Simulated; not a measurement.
**Lattice dynamics of NaTe3I (built on the sites of a database entry of KIO3)**

The cell of NaTe3I (built on the sites of a database entry of KIO3) is at rest. What are its phonons? After the zone centre comes a 2×2×2 q mesh on a 6×6×6 k mesh.

Method: DFT PBE+D4, scalar-relativistic, plane waves, PAW.

The structure was built from a prototype and need not be the compound's stable phase.

## (1) Starting point

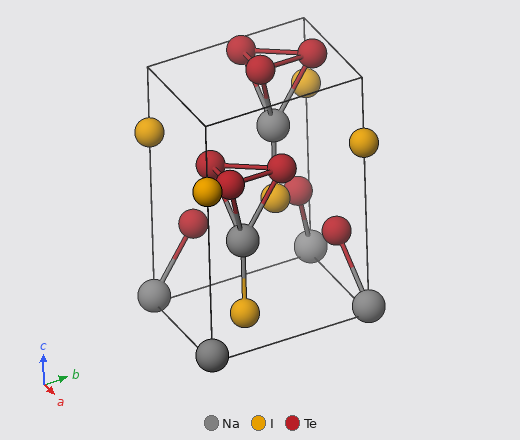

The starting structure, seen slightly off an axis (sodium grey, iodine orange, tellurium red). This picture shows the conventional cell, with its axes. Bonds to atoms that aren't drawn are left out. Some periodic images of atoms are drawn too.

## (2) Zone-centre response

The cell comes from relaxations at this level that are not shown. The zone centre comes first: it holds the modes that light can see, as far as symmetry allows. No field response is asked.

input.yaml reads:

```yaml
crystal:
  lattice:
    - [4.2751730163, 2.4682741648, 3.164554825]
    - [-4.2751730163, 2.4682741648, 3.164554825]
    - [0.0, -4.9365427106, 3.1645592078]
  atoms:
    - { symbol: Na, position: [0.0303492098, 0.0303492098, 0.0303492098] }
    - { symbol: I, position: [0.7226307282, 0.7226307282, 0.7226307282] }
    - { symbol: Te, position: [0.4278235127, 0.0962730368, 0.4278235127] }
    - { symbol: Te, position: [0.4278235127, 0.4278235127, 0.0962730368] }
    - { symbol: Te, position: [0.0962730368, 0.4278235127, 0.4278235127] }
kpoints:
  mp_grid: { grid: [6, 6, 6] }
hamiltonian:
  xc: pbe
  dispersion: d4
scf:
  occupations: { method: gaussian, width: 0.01 }
output:
  eigenvalues: true
phonons:
  method: dfpt
```

The run is started by

```bash
dft run input.yaml --threads 8 --pin off --max-ram 14336MiB --backend cpu --events-out ev --progress --plain --runs-dir out
```

Numbers of over 12 decimals in the logs are rounded to 6 here.

Log:

```text
Engine: dft, aarch64-unknown-linux-gnu
Pseudopotentials: kind: paw
Pseudopotential: Na, paw, valence charge 9, recommended cutoff 420 eV (normal), Na.paw
Pseudopotential: I, paw, valence charge 17, recommended cutoff 420 eV (normal), I.paw
Pseudopotential: Te, paw, valence charge 16, recommended cutoff 420 eV (normal), Te.paw
Functional definition: PBE
  parameter kappa = 0.804
  parameter beta = 0.066725
  exchange = pbe_x(kappa = kappa, mu = beta*pi^2/3)
  correlation = pbe_c(beta = beta)
Crystal: 5 atoms, lattice volume = 200.360 Å³
Basis set: ecut = 420 eV, 3965 PW (Γ), exchange–correlation on 80×80×80 points (8 copies of the dense FFT grid, shifted against one another)
Bands: 45, of which v1, the nominal top of the filled ones, is band 37 counted from 1 (36 counted from 0)
Symmetry: 6 space group operations
k-points: 112 of 216 (irreducible under 1 space group operation, time reversal used)
Non-local potential: Na, projectors of the file, l = 0: 3, l = 1: 2, l = 2: 1
Non-local potential: I, projectors of the file, l = 0: 2, l = 1: 2, l = 2: 2, l = 3: 2
Non-local potential: Te, projectors of the file, l = 0: 2, l = 1: 2, l = 2: 2, l = 3: 2
PAW form: soft (Blöchl's): semilocal exchange-correlation on the pseudo side does not see the compensation charge
PAW one-centre angular grid: Na, 110 points (default); XC on 64 Gauss nodes
PAW one-centre angular grid: I, 590 points (default); XC on 64 Gauss nodes
PAW one-centre angular grid: Te, 590 points (default); XC on 64 Gauss nodes
Initial density: superposition of atomic densities (neutral atoms: chi_scale 0, normalization atom), corrected by the library's trained network
Initial wavefunctions: pseudopotential atomic-orbital guess
Functional: x = pbe(κ = 0.804, μ = 0.219515), c = pbe(β = 0.066725)
SCF iter   1: F=—  HF=-29941.519935 eV  |F-HF|=—  |Δ(HF+E_count)|=         —  Δρ=3.23e-3  dr2=2.73e-2  ethr=1.77e-3  ⟨swp⟩=9.0  Hψ=23018  notcnv=0  defer=4
preconditioner: auto → Resta (q_TF=auto, 2.311 Å⁻¹)  ε∞=3.3  [insulator: Δε(μ)=0.233 eV  Ē_g=8.770 eV  σ=0.010 eV  W_gap=1.00  n_scr=32 (ndim 8)  ℏωp=13.4 eV  f_vac=0.166  D(μ)=0.00/eV (n_scr^D=0)  ε∞_Penn≈3.3]
SCF iter   2: F=—  HF=-29941.513927 eV  |F-HF|=—  |Δ(HF+E_count)|=   6.01e-3  Δρ=1.71e-3  dr2=8.07e-3  ethr=3.69e-5  ⟨swp⟩=2.6  Hψ=10038  notcnv=0  defer=391
SCF iter   3: F=—  HF=-29941.513243 eV  |F-HF|=—  |Δ(HF+E_count)|=   6.84e-4  Δρ=5.04e-4  dr2=5.98e-4  ethr=1.09e-5  ⟨swp⟩=3.0  Hψ=9208  notcnv=0  defer=391
SCF iter   4: F=—  HF=-29941.513075 eV  |F-HF|=—  |Δ(HF+E_count)|=   1.68e-4  Δρ=1.99e-4  dr2=1.03e-4  ethr=8.09e-7  ⟨swp⟩=2.0  Hψ=8595  notcnv=0  defer=391
SCF iter   5: F=—  HF=-29941.513131 eV  |F-HF|=—  |Δ(HF+E_count)|=   5.59e-5  Δρ=4.78e-5  dr2=6.80e-6  ethr=1.39e-7  ⟨swp⟩=2.0  Hψ=8623  notcnv=0  defer=391
SCF iter   6: F=—  HF=-29941.513135 eV  |F-HF|=—  |Δ(HF+E_count)|=   4.37e-6  Δρ=2.10e-5  dr2=1.00e-6  ethr=9.19e-9  ⟨swp⟩=2.0  Hψ=5983  notcnv=0  defer=391
SCF iter   7: F=—  HF=-29941.513135 eV  |F-HF|=—  |Δ(HF+E_count)|=   3.93e-7  Δρ=5.21e-6  dr2=4.51e-8  ethr=1.36e-9  ⟨swp⟩=2.0  Hψ=8793  notcnv=0  defer=391
SCF iter   8: F=—  HF=-29941.513136 eV  |F-HF|=—  |Δ(HF+E_count)|=   2.87e-8  Δρ=1.33e-6  dr2=4.60e-9  ethr=6.10e-11  ⟨swp⟩=2.0  Hψ=8793  notcnv=0  defer=391
SCF iter   9: F=—  HF=-29941.513136 eV  |F-HF|=—  |Δ(HF+E_count)|=   9.46e-9  Δρ=5.45e-7  dr2=4.61e-10  ethr=6.22e-12  ⟨swp⟩=2.0  Hψ=8793  notcnv=0  defer=391
SCF iter  10: F=—  HF=-29941.513136 eV  |F-HF|=—  |Δ(HF+E_count)|=  3.38e-10  Δρ=1.78e-7  dr2=6.33e-11  ethr=1.00e-12  ⟨swp⟩=2.0  Hψ=8793  notcnv=0  defer=391
SCF iter  11: F=-29941.513136 eV  HF=-29941.513136 eV  |F-HF|=1.82e-11  |Δ(HF+E_count)|=  1.46e-11  Δρ=3.76e-8  dr2=3.65e-12  ethr=1.00e-12  ⟨swp⟩=14.7  Hψ=29491  notcnv=0
SCF 1 converged in 11 iterations: F = -29941.513136 eV  dr2 = 3.65e-12
  greatest PAW one-centre occupation: 0.999 electrons in one spin orbital (limit 2), on the Na atom at site 0 (counted from 0), in its partial waves of l = 0
DFPT response loops at Γ: preconditioner auto → none (the input reference at scf.mixing.eps_inf says where Resta's filter doesn't serve); β = 0.50; Broyden in place of MSR1
SCF converged after 11 iterations
Free energy (F): -29941.513136 eV
Harris-Foulkes:  -29941.513136 eV  (|F-HF|=1.82e-11)
Internal energy: -29941.513136 eV  (E = F + TS)
E sigma→0 (E₀):  -29941.513136 eV
Fermi energy:    5.313203 eV
--- Per-component energies (eV) ---
  E_band       = -1551.053219
  E_kinetic    = 849.927009
  E_local      = -8386.738779  (includes V_loc(G=0)·N_el)
  E_nonlocal   = -906.735609
  E_hartree    = 4488.283965
  E_xc         = -538.748170
  E_vxc        = -489.220664  (∫ρ·V_xc dr)
  E_paw        = -19065.505174  (= ΣΔE_a)
  E_vpaw       = -1594.852465  (= ΣTr[D̂ρ^β])
  E_aug_tail   = -0.000598  (compensation charges beyond the density's cutoff)
  E_ewald      = -6380.512025
  E_disp       = -1.483754  (pairwise vdW)
  E_smearing   = -0.000000  (= −TS)
  E_closure    = -0.000000  (closes the sum)
  Σ components = -29941.513136   (vs F -29941.513136, Δ=0.00e0)
--- Band table (eV; the first three rows and the last of 112) ---
  k-point 0: bands = [... 33 lower, 3.1396, 3.4339, 4.2520, 4.2520, 5.3993, 7.1730, 7.1730, 8.1029, ... 4 higher]
  k-point 1: bands = [... 33 lower, 3.1839, 3.4262, 4.1714, 4.3628, 5.4930, 6.9372, 7.1315, 8.5189, ... 4 higher]
  k-point 2: bands = [... 33 lower, 3.2031, 3.6422, 4.0509, 4.6328, 5.5519, 6.6757, 7.1302, 8.9838, ... 4 higher]
  k-point 111: bands = [... 33 lower, 3.7121, 3.7121, 5.2267, 5.2267, 6.4856, 6.6582, 6.6582, 8.7227, ... 4 higher]
--- Phonons (Γ-DFPT): 6 representative perturbations + reference, on 112 of 216 k-points (Σ response iterations 23) ---
  k mesh reduced under 1 symmetry operation, with k and −k counted as one. Each operation leaves every solved perturbation unchanged. A smaller set is not used because it would not reduce the number of displacements times k-points to solve
  ASR residual: 5.491e-5 → 0.000e0 eV/Å²; symmetrization residual: 2.617e-4 eV/Å²
  pairwise dispersion correction: d4 (s6 = 1.0, s8 = 0.95948085, s9 = 1.0, a1 = 0.38574991, a2_bohr = 4.80688534), with the weights of each atom's references fixed at the reference crystal's, and the forces and stress that the weights' published response gives there kept as a pressure on the atom's counted neighbours (hamiltonian.dispersion)
  ASR residual per site (eV/Å²): 5.89e-6 2.98e-6 5.10e-5 5.49e-5 5.10e-5
  Γ frequencies (cm⁻¹): -31.66 -27.12 -27.12 0.00 0.00 0.00 61.90 61.90 70.23 70.23 74.26 131.99 131.99 188.74 230.31
  non-analytic LO–TO correction: not included (Born effective charges unavailable; polar crystals: no LO–TO splitting at Γ)
```

It took 97 s on 8 threads of Arm Neoverse V2, shared host; peak memory 3.3 GiB.

In the SCF lines HF is the Harris–Foulkes energy and dr2 the Hartree energy of the density residual, in eV; the loop may stop once dr2 is under the threshold and the program's other checks hold. Hψ counts applications of the Hamiltonian.

This step gave:

- gap on the k-mesh: 0.1726 eV
- volume per atom: 40.07 Å³
- sum-rule residual before enforcement: 5.49e-5 eV/Å²
- point group: 3m
- highest optical mode at the zone centre (no LO-TO term): 230.3 cm⁻¹
- lowest optical zone-centre mode: -31.66 cm⁻¹

Without the LO-TO term. Patterns of degenerate modes are one choice out of their space. The modes at Γ (shares of kinetic energy by element, %) (negative means imaginary):

```tsv
mode	frequency (cm⁻¹)	symmetry	Na %	I %	Te %
1	-31.7	A2	0	0	100
2	-27.1	E	40	13	48
3	-27.1	E	40	13	48
4	0.0	acoustic	4	24	72
5	0.0	acoustic	4	24	72
6	0.0	acoustic	4	24	72
7	61.9	E	15	56	29
8	61.9	E	15	56	29
9	70.2	E	41	7	52
10	70.2	E	41	7	52
11	74.3	A1	2	72	27
12	132.0	E	0	1	99
13	132.0	E	0	1	99
14	188.7	A1	8	0	91
15	230.3	A1	86	4	10
```

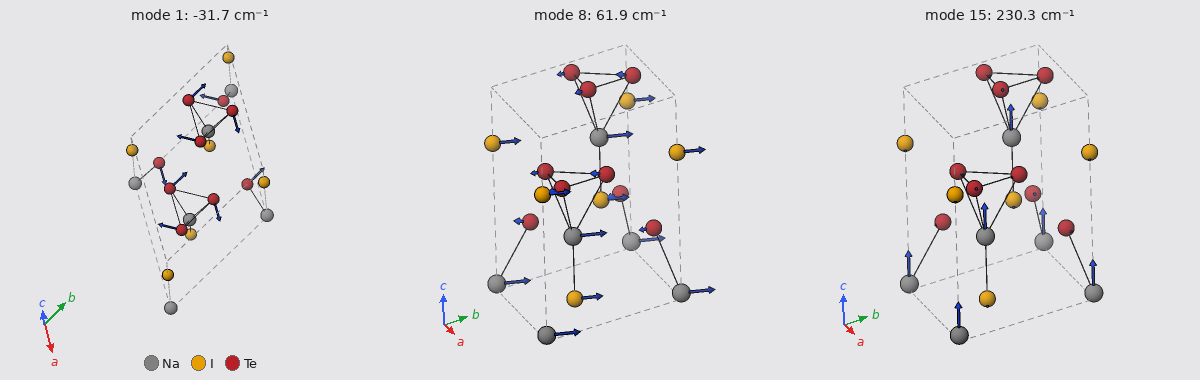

Displacement patterns of modes 1, 8 and 15 at Γ; arrows are exaggerated. Bonds to atoms that aren't drawn are left out. Some periodic images of atoms are drawn too.

Before it was imposed, the acoustic sum rule was missed by 5.5e-5 eV/Å². Small misses are needed for a sound result but don't prove that mesh and cutoff are converged. The lowest optical mode is imaginary, 31.7i cm⁻¹, so the energy falls along it.

[end of part 1 of 2]

[Logs are printed without paths, hosts, clocks, repeated set-up lines and the standing remarks that a program may print on its own settings, such as how far it seeks lower states.]

[Hosts, paths, dates, database ids (printed as entryN), source tags and the programs' standing remarks are cut or masked in the printed files.]
